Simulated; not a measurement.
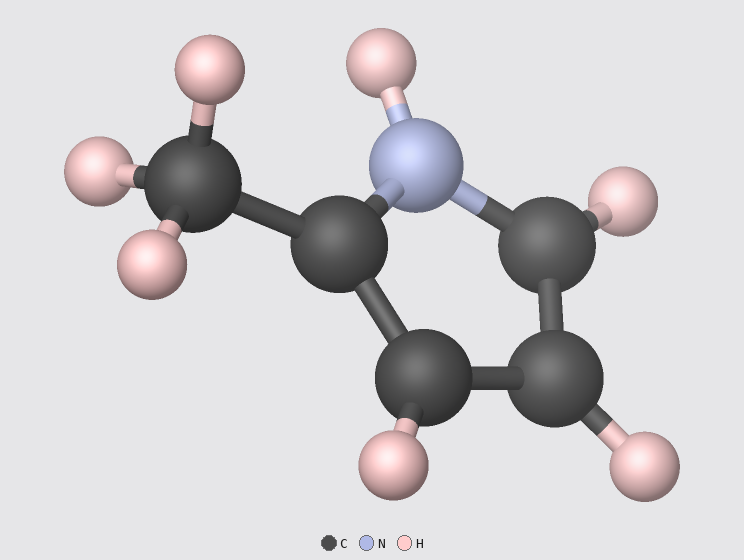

Starting geometry of the run.

The calculation was set up as follows.

```yaml
crystal:
  periodic: [false, false, false]
  atoms:
    - {symbol: C, position_ang: [-0.348341, -0.745784, 1.740233]}
    - {symbol: C, position_ang: [-0.026198, -0.216600, 0.391511]}
    - {symbol: C, position_ang: [0.947591, -0.573385, -0.508703]}
    - {symbol: C, position_ang: [0.811020, 0.256626, -1.650330]}
    - {symbol: C, position_ang: [-0.243088, 1.097668, -1.415323]}
    - {symbol: N, position_ang: [-0.739541, 0.800425, -0.177455]}
    - {symbol: H, position_ang: [0.344624, -1.546949, 1.996567]}
    - {symbol: H, position_ang: [-1.362042, -1.156726, 1.789303]}
    - {symbol: H, position_ang: [-0.265252, 0.023947, 2.514476]}
    - {symbol: H, position_ang: [1.679940, -1.351581, -0.356906]}
    - {symbol: H, position_ang: [1.417212, 0.238627, -2.542330]}
    - {symbol: H, position_ang: [-0.677155, 1.876321, -2.021342]}
    - {symbol: H, position_ang: [-1.518370, 1.262612, 0.255199]}
basis:
  gaussian: {orbitals: def2-SVP}
hamiltonian: {xc: {name: BLYP}}
md: {timestep: 2 fs, n_steps: 50, ensemble: nvt_nose_hoover, temperature: 1500, initial_velocities: maxwell_boltzmann, seed: 280}
```

It was started with:

```sh
dft run in.yaml --threads 4 --pin off --events-out ev --progress --plain --max-ram 10444MiB
```

Result (its end):

```
mean field -6779.51179257 eV, -249.1424630588 hartree, gradient 7.8e-6 eV, S^2 0.000000; 1 other end points of the search recorded, 0 dependent functions left out
the calculation of the forces begins
reference -6779.51210251 eV, -249.1424744488 hartree; 22, 22 occupied and 97, 97 virtual orbitals, 1368 factors
md step    50: t =   100.00 fs  T =  1219.4 K  F+E_penalty+E_count = -6779.51179257 eV  E_kin = 1.733871 eV  conserved = -6778.35221507 eV  (52 SCF iters)
Total energy: -6779.51210251 eV, -249.1424744488 hartree
Atom 0 at    -0.325059    -0.757702     1.651987 Å, force    -2.525249     0.002825     1.346552 eV/Å
Atom 1 at    -0.050441    -0.148641     0.386072 Å, force     3.968847    -3.517372     2.562077 eV/Å
Atom 2 at     1.004178    -0.486665    -0.396899 Å, force     1.353115     0.981997    -2.669989 eV/Å
Atom 3 at     0.863181     0.335265    -1.623728 Å, force     0.253660    -2.460131     1.604976 eV/Å
Atom 4 at    -0.355144     0.940997    -1.516553 Å, force     0.424211     0.852950     2.033229 eV/Å
Atom 5 at    -0.738219     0.787002    -0.116879 Å, force    -5.174848     3.995942    -3.784505 eV/Å
Atom 6 at    -0.902160    -1.688265     1.526538 Å, force    -0.951959    -0.060819    -0.035446 eV/Å
Atom 7 at    -0.865476    -0.028500     2.313014 Å, force     0.203071    -0.619405     0.208610 eV/Å
Atom 8 at     0.516021    -1.185320     2.099138 Å, force     2.207110    -0.255927     1.305433 eV/Å
Atom 9 at     1.815716    -1.179417    -0.207484 Å, force     0.207631    -0.258977     0.265455 eV/Å
Atom 10 at     1.595205     0.242251    -2.406157 Å, force     0.078387     0.265832    -0.942534 eV/Å
Atom 11 at    -0.881952     1.508349    -2.228740 Å, force    -0.951207     1.260773    -0.732396 eV/Å
Atom 12 at    -1.625894     1.092392     0.370235 Å, force     0.907231    -0.187686    -1.161461 eV/Å
Dipole moment:    -0.347681     0.051495     0.228002 e Å
```

Self-consistency was reached.

A run of the calculation behind this (13 atoms in its input) took 38 s of wall time on 4 threads of Intel Xeon 6975P-C. The host was shared, and the program was a development build.
